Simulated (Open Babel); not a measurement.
# Property calculation of C3H7SSi

- system: C3H7SSi, multiplicity 2, SMILES [CH2]C(=C)S[SiH3]
- method: molecular mechanics, charge models and file handling by Open Babel (Open Babel 3.2.1)

The atoms were displaced at random from an optimised geometry.

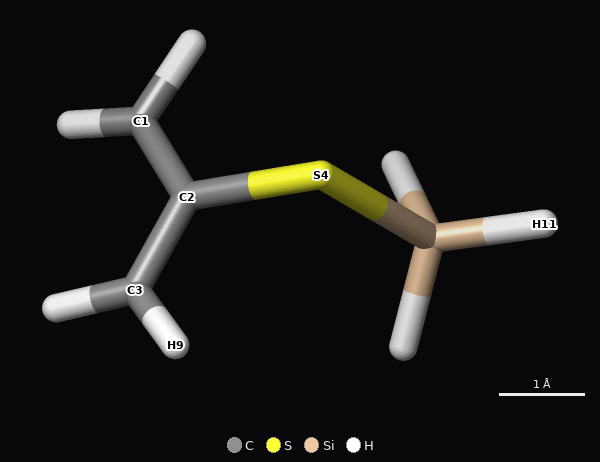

The structure as given in the input (stick view, seen at a tilt; atoms are numbered from 1 in the order of the input). Bond lengths as drawn: C–C 1.32 to 1.42 Å, C–H 0.92 to 1.11 Å, C–S 1.78 Å, H–Si 1.34 to 1.49 Å and S–Si 2.24 Å.

### The input (mol.sdf)
```

     RDKit          3D

 12 11  0  0  0  0  0  0  0  0999 V2000
   -0.5278    1.7074   -0.2961 C   0  0  0  0  0  3  0  0  0  0  0  0
   -0.6668    0.5106    0.4629 C   0  0  0  0  0  3  0  0  0  0  0  0
   -1.8000   -0.1562    0.5250 C   0  0  0  0  0  3  0  0  0  0  0  0
    0.6988   -0.2179    1.3452 S   0  0  0  0  0  0  0  0  0  0  0  0
    1.7133   -1.2706   -0.3539 Si  0  0  0  0  0  4  0  0  0  0  0  0
   -1.1868    2.1605   -0.7523 H   0  0  0  0  0  0  0  0  0  0  0  0
    0.4633    2.1739   -0.1491 H   0  0  0  0  0  0  0  0  0  0  0  0
   -2.6396    0.2108    0.0307 H   0  0  0  0  0  0  0  0  0  0  0  0
   -1.8461   -1.0718    1.1311 H   0  0  0  0  0  0  0  0  0  0  0  0
    1.9823   -0.1348   -1.2809 H   0  0  0  0  0  0  0  0  0  0  0  0
    2.8651   -1.8893    0.2249 H   0  0  0  0  0  0  0  0  0  0  0  0
    0.8368   -2.1408   -0.8785 H   0  0  0  0  0  0  0  0  0  0  0  0
  2  1  1  0
  3  2  1  0
  4  2  1  0
  5  4  1  0
  6  1  1  0
  7  1  1  0
  8  3  1  0
  9  3  1  0
 10  5  1  0
 11  5  1  0
 12  5  1  0
M  RAD  3   1   2   2   2   3   2
M  END
$$$$
```

Machine: 1 thread of Intel Xeon (Sapphire Rapids), 192 GiB of memory available, shared host.

Launched with:
```bash
obabel mol.sdf -omol2 -O result.mol2 --partialcharge gasteiger-marsili
```

### What the program printed
```
==============================
*** Open Babel Error  in Do
  Unknown charge model gasteiger-marsili
0 molecules converted
```

### What the run reported

- outcome: refused by the program

### Diagnosis

Some settings of this run were drawn to be unusual or wrong. The program refused the input.

The Open Babel run behind this (12 atoms in its input) lasted 0.04 s of wall time on one thread of Intel Xeon Platinum 8488C (Sapphire Rapids). The machine was shared, so the time is rough.
